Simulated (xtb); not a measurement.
Energy and gradient calculation, with input and output: BSiH$_{5}$F (charge −1)

BSiH$_{5}$F, charge −1, multiplicity 3, SMILES [BH3-][SiH2]F, computed with GFN2-xTB (xtb 6.7.1).

The geometry is that of the parent species in another charge or spin state. The geometry comes from this level: GFN2-xTB.

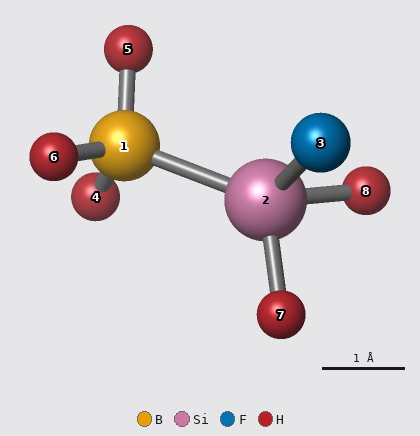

Fig. 1: The structure (ball-and-stick view, seen at a tilt; atoms are numbered from 1 in the order of the input).

**The input (in.coord)**
```
$coord angs
    -0.7407700     0.7226100    -0.4067200  B
     0.5179200    -0.5911800     0.3197900  Si
     2.1381000    -0.1673900     0.3890400  F
    -1.8787700     0.2587600    -0.3742900  H
    -0.4861400     1.0008200    -1.5718000  H
    -0.7437100     1.7609600     0.2425600  H
     0.4413000    -1.0665600     1.7389200  H
     0.7520700    -1.9180200    -0.3375000  H
$end
```

**File .CHRG**
```
-1
```

**File .UHF**
```
2
```

Run on 1 thread of Intel Xeon @ 2.50GHz (Skylake/Cascade Lake), 192 GiB of memory available, shared host.

Launched with:
```bash
xtb in.coord --grad --json | tee in.out
```

**The program's output**
```
* xtb version 6.7.1
   ID    Z sym.   atoms
    1    5 B      1
    2   14 Si     2
    3    9 F      3
    4    1 H      4-8

           -------------------------------------------------
          |                Calculation Setup                |
           -------------------------------------------------

          program call               : xtb in.coord --grad --json
          coordinate file            : in.coord
          omp threads                :                     1

           -------------------------------------------------
          |                 G F N 2 - x T B                 |
           -------------------------------------------------

      * Hamiltonian:
        H0-scaling (s, p, d)           1.850000    2.230000    2.230000
        zeta-weighting                 0.500000
      * Dispersion:
        s8                             2.700000
        a1                             0.520000
        a2                             5.000000
        s9                             5.000000
      * Repulsion:
        kExp                           1.500000    1.000000
        rExp                           1.000000
      * Coulomb:
        alpha                          2.000000
        third order                    shell-resolved
        anisotropic                    true
        a3                             3.000000
        a5                             4.000000
        cn-shift                       1.200000
        cn-exp                         4.000000
        max-rad                        5.000000

          ...................................................
          :                      SETUP                      :
          :.................................................:
          :  # basis functions                  23          :
          :  # atomic orbitals                  22          :
          :  # shells                           12          :
          :  # electrons                        20          :
          :  max. iterations                   250          :
          :  Hamiltonian                  GFN2-xTB          :
          :  restarted?                      false          :
          :  GBSA solvation                  false          :
          :  PC potential                    false          :
          :  electronic temp.          300.0000000     K    :
          :  accuracy                    1.0000000          :
          :  -> integral cutoff          0.2500000E+02      :
          :  -> integral neglect         0.1000000E-07      :
          :  -> SCF convergence          0.1000000E-05 Eh   :
          :  -> wf. convergence          0.1000000E-03 e    :
          :  Broyden damping             0.4000000          :
          :  net charge                         -1          :
          :  unpaired electrons                  2          :
          ...................................................

 iter      E             dE          RMSdq      gap      omega  full diag
   1    -10.0651410 -0.100651E+02  0.106E+01    0.31       0.0  T
   2    -10.3567107 -0.291570E+00  0.910E+00    0.48       1.0  T
   3    -10.3761608 -0.194501E-01  0.580E+00    0.56       1.0  T
   4    -10.3578867  0.182741E-01  0.322E+00    0.72       1.0  T
   5    -10.3835806 -0.256939E-01  0.951E-01    0.70       1.0  T
   6    -10.3841505 -0.569915E-03  0.615E-01    0.72       1.0  T
   7    -10.3844369 -0.286398E-03  0.264E-01    0.72       1.0  T
   8    -10.3844552 -0.182520E-04  0.165E-01    0.72       1.0  T
   9    -10.3845754 -0.120259E-03  0.499E-02    0.72       1.0  T
  10    -10.3845821 -0.663556E-05  0.238E-02    0.72       1.5  T
  11    -10.3845845 -0.243145E-05  0.677E-03    0.72       5.2  T
  12    -10.3845847 -0.228451E-06  0.248E-03    0.72      14.2  T
  13    -10.3845848 -0.282071E-07  0.989E-04    0.72      35.7  T
  14    -10.3845848 -0.552953E-08  0.326E-04    0.72     108.6  T

   *** convergence criteria satisfied after 14 iterations ***

         #    Occupation            Energy/Eh            Energy/eV
      -------------------------------------------------------------
         1        2.0000           -0.6037655             -16.4293
       ...           ...                  ...                  ...
         5        2.0000           -0.2851620              -7.7597
         6        2.0000           -0.2724332              -7.4133
         7        2.0000           -0.2280752              -6.2062
         8        2.0000           -0.2216913              -6.0325
         9        2.0000           -0.2125971              -5.7851
        10        1.0000           -0.1487081              -4.0466
        11        1.0000            0.0335131               0.9119 (HOMO)
        12        0.0000            0.0598266               1.6280 (LUMO)
        13                          0.1292529               3.5171
        14                          0.1867411               5.0815
        15                          0.1900003               5.1702
        16                          0.4317686              11.7490
       ...                                ...                  ...
        22                          0.9950178              27.0758
      -------------------------------------------------------------
                  HL-Gap            0.0263135 Eh            0.7160 eV
             Fermi-level           -0.0669914 Eh           -1.8229 eV

 transition dipole moment (au) for excitation:          10          11
     X       Y       Z
   0.2095   0.4110  -0.1343  total (au/Debye):    0.481   1.221
 dE (eV)             :    4.958
 oscillator strength :  0.39666E-01

 SCC (total)                   0 d,  0 h,  0 min,  0.011 sec
 SCC setup                      ...        0 min,  0.000 sec (  0.981%)
 Dispersion                     ...        0 min,  0.000 sec (  0.391%)
 classical contributions        ...        0 min,  0.000 sec (  0.167%)
 integral evaluation            ...        0 min,  0.001 sec ( 11.521%)
 iterations                     ...        0 min,  0.005 sec ( 45.403%)
 molecular gradient             ...        0 min,  0.002 sec ( 19.977%)
 printout                       ...        0 min,  0.002 sec ( 21.325%)

         :::::::::::::::::::::::::::::::::::::::::::::::::::::
         ::                     SUMMARY                     ::
         :::::::::::::::::::::::::::::::::::::::::::::::::::::
         :: total energy             -10.333678741217 Eh    ::
         :: gradient norm              0.097088259393 Eh/a0 ::
         :: HOMO-LUMO gap              0.716026560220 eV    ::
         ::.................................................::
         :: SCC energy               -10.384583608290 Eh    ::
         :: -> isotropic ES            0.156419083004 Eh    ::
         :: -> anisotropic ES         -0.003816189669 Eh    ::
         :: -> anisotropic XC         -0.008922593614 Eh    ::
         :: -> dispersion             -0.005723594156 Eh    ::
         :: repulsion energy           0.050904867073 Eh    ::
         :: add. restraining           0.000000000000 Eh    ::
         :: total charge              -1.000000000000 e     ::
         :::::::::::::::::::::::::::::::::::::::::::::::::::::

           -------------------------------------------------
          |                Property Printout                |
           -------------------------------------------------

    * Orbital Energies and Occupations

         #    Occupation            Energy/Eh            Energy/eV
      -------------------------------------------------------------
         1        2.0000           -0.6037655             -16.4293
         2        2.0000           -0.4269478             -11.6178
         3        2.0000           -0.3041993              -8.2777
         4        2.0000           -0.2852347              -7.7616
         5        2.0000           -0.2851620              -7.7597
         6        2.0000           -0.2724332              -7.4133
         7        2.0000           -0.2280752              -6.2062
         8        2.0000           -0.2216913              -6.0325
         9        2.0000           -0.2125971              -5.7851
        10        1.0000           -0.1487081              -4.0466
        11        1.0000            0.0335131               0.9119 (HOMO)
        12        0.0000            0.0598266               1.6280 (LUMO)
        13                          0.1292529               3.5171
        14                          0.1867411               5.0815
        15                          0.1900003               5.1702
        16                          0.4317686              11.7490
        17                          0.4375511              11.9064
        18                          0.4964942              13.5103
        19                          0.5688361              15.4788
        20                          0.8200852              22.3157
        21                          0.8948678              24.3506
        22                          0.9950178              27.0758
      -------------------------------------------------------------
                  HL-Gap            0.0263135 Eh            0.7160 eV
             Fermi-level           -0.0669914 Eh           -1.8229 eV

     #   Z          covCN         q      C6AA      α(0)
     1   5 B        3.671     0.215    18.903     7.056
     2  14 Si       3.455     0.300   108.106    20.246
     3   9 F        0.703    -0.388    13.378     4.319
     4   1 H        0.909    -0.252    15.776     6.213
     5   1 H        0.912    -0.263    17.008     6.451
     6   1 H        0.912    -0.263    17.017     6.453
     7   1 H        0.907    -0.175     9.101     4.720
     8   1 H        0.906    -0.175     9.107     4.721

 Mol. C6AA /au·bohr⁶  :       1317.711767
 Mol. C8AA /au·bohr⁸  :      36868.488950
 Mol. α(0) /au        :         60.177807

Wiberg/Mayer (AO) data.
largest (>0.10) Wiberg bond orders for each atom

 ---------------------------------------------------------------------------
     #   Z sym  total        # sym  WBO       # sym  WBO       # sym  WBO
 ---------------------------------------------------------------------------
     1   5 B    3.399 --     4 H    0.948     5 H    0.948     6 H    0.947
                             2 Si   0.461
     2  14 Si   2.948 --     3 F    0.924     7 H    0.821     8 H    0.821
                             1 B    0.461
     3   9 F    1.027 --     2 Si   0.924
     4   1 H    0.936 --     1 B    0.948
     5   1 H    0.931 --     1 B    0.948
     6   1 H    0.931 --     1 B    0.947
     7   1 H    0.961 --     2 Si   0.821
     8   1 H    0.961 --     2 Si   0.821
 ---------------------------------------------------------------------------

Topologies differ in total number of bonds
Writing topology from bond orders to xtbtopo.mol

molecular dipole:
                 x           y           z       tot (Debye)
 q only:       -0.461      -0.427       0.106
   full:       -0.207       0.389      -0.191       1.220
molecular quadrupole (traceless):
                xx          xy          yy          xz          yz          zz
 q only:       -4.710       4.612       1.042      -3.367       2.366       3.668
  q+dip:       -4.675       5.701      -0.030      -4.055       3.654       4.705
   full:       -4.899       3.186       0.349      -2.965       2.847       4.551

           -------------------------------------------------
          | TOTAL ENERGY              -10.333678741217 Eh   |
          | GRADIENT NORM               0.097088259393 Eh/α |
          | HOMO-LUMO GAP               0.716026560220 eV   |
           -------------------------------------------------

------------------------------------------------------------------------
------------------------------------------------------------------------
 total:
 *  cpu-time:     0 d,  0 h,  0 min,  0.028 sec
 * ratio c/w:     0.996 speedup
 SCF:
 *  cpu-time:     0 d,  0 h,  0 min,  0.011 sec
 * ratio c/w:     0.993 speedup
```

**Standard error**
```
normal termination of xtb
```

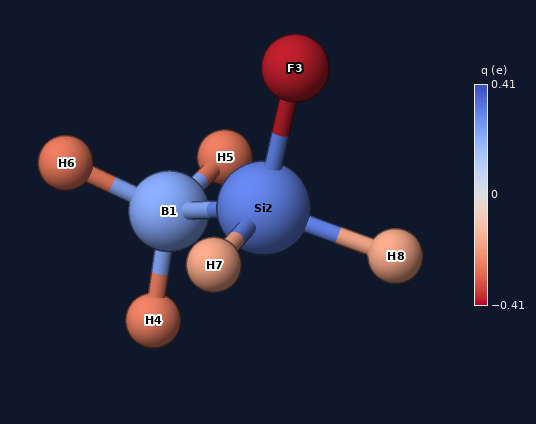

Fig. 2: Mulliken charges, as the colour of each atom (ball-and-stick view, seen at a tilt; atoms are numbered from 1 in the order of the input). By element: B +0.21, Si +0.30, F −0.39 and H −0.26 to −0.17 e.

**Summary**

- outcome: converged
- electrons treated: 20
- total energy: −10.333679 hartree
- dispersion energy: −0.005724 hartree
- basis functions: 23
- largest force: 3.568 eV/Å
- peak memory: 0.069 GiB
